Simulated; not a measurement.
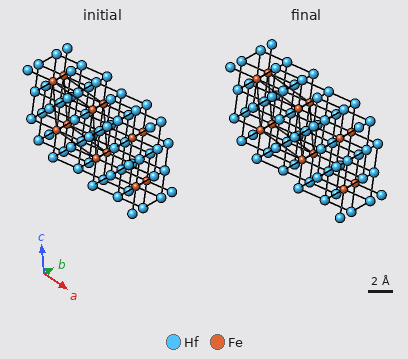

The structure of a crystal of Hf$_{3}$Fe (a generated structure, set up in Im-3m) (coarse preliminary run) before (left) and after (right) a relaxation, at one scale.

The picture is a ball-and-stick view of the cell of the calculation, repeated 2 × 1 × 1 with one cell outlined, seen slightly off an axis.

Method: DFT PBE, scalar-relativistic, plane waves, PAW.

Input
```yaml
crystal:
  lattice:
    - [-2.62289481, 2.62289481, 2.62289481]
    - [2.62289481, -2.62289481, 2.62289481]
    - [2.62289481, 2.62289481, -2.62289481]
  atoms:
    - { symbol: Hf, position: [0.0, 0.5, 0.5] }
    - { symbol: Hf, position: [0.5, 0.0, 0.5] }
    - { symbol: Hf, position: [0.5, 0.5, 0.0] }
    - { symbol: Fe, position: [0.0, 0.0, 0.0], spin: 4.0 }
basis:
  ecutwfc: 420
kpoints:
  mp_grid: { grid: [6, 6, 6] }
hamiltonian:
  xc: pbe
scf:
  occupations: { method: gaussian, width: 0.1 }
  lower_state_search: "off"
output:
  forces: true
  stress: true
  eigenvalues: true
  populations: true
magnetization:
  spin_polarized: true
relax:
  adjacent_minimum: "off"
  f_tol: 0.04
  max_steps: 70
  cell: { stress_tol: 0.4 }
```

Launched with:
```bash
dft run input.yaml --threads 1 --pin off --max-ram 2560MiB --backend cpu --events-out ev --progress --plain --runs-dir out
```

Describe what moved and what it gained.

The atoms keep their places relative to the cell (all moves are under 0.005 Å). Cell: a = b = c 4.543 → 4.764 Å (+4.9 %). Volume +15.3 %. Some distances before and after: Hf1–Hf2 2.623 → 2.751 Å, Hf1–Fe4 2.623 → 2.751 Å. The space group stays Im-3m (No. 229). The energy falls by 135 meV per atom in 1 accepted move (2 points after the start). All forces vanish by symmetry, so only the cell relaxes. The pressure goes from 17.49 to 0.09 GPa. At 1 point the geometry stayed and the basis and grid were re-selected for the new cell (energy shift of 1.5 meV per atom at most each time). The program noted that the starting moments weren't kept. The run may lie on a higher electronic state than the lowest, so the end point isn't shown to be the ground-state structure. The run took 75 s on 1 thread of Arm Neoverse V1, on a shared host, peak memory 0.46 GiB.
